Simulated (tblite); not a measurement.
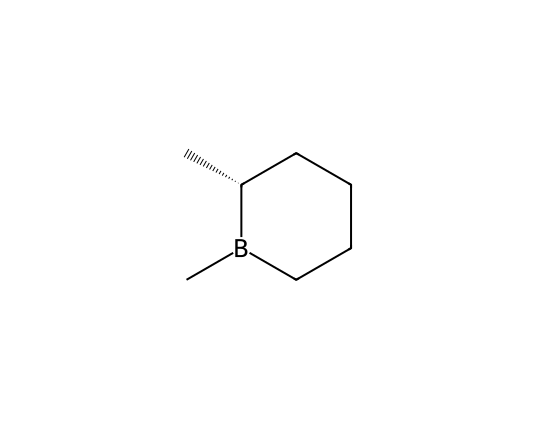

Figure made from data computed with tblite.

2D structure.

Question: Transcribe the drawing into SMILES.

Answer: CB1CCCC[C@H]1C

Question: Give the formula, hydrogens included.

Answer: C7H15B.

Question: An optimisation with GFN2-xTB gave a structure of which point group?

Answer: C1.

Time and hardware: the GFN2-xTB harmonic vibrations run behind this (23 atoms in its input) took 0.71 s on one thread of Arm Neoverse V2, with a peak memory of 0.18 GiB. The host was shared with other jobs, which can slow a run.
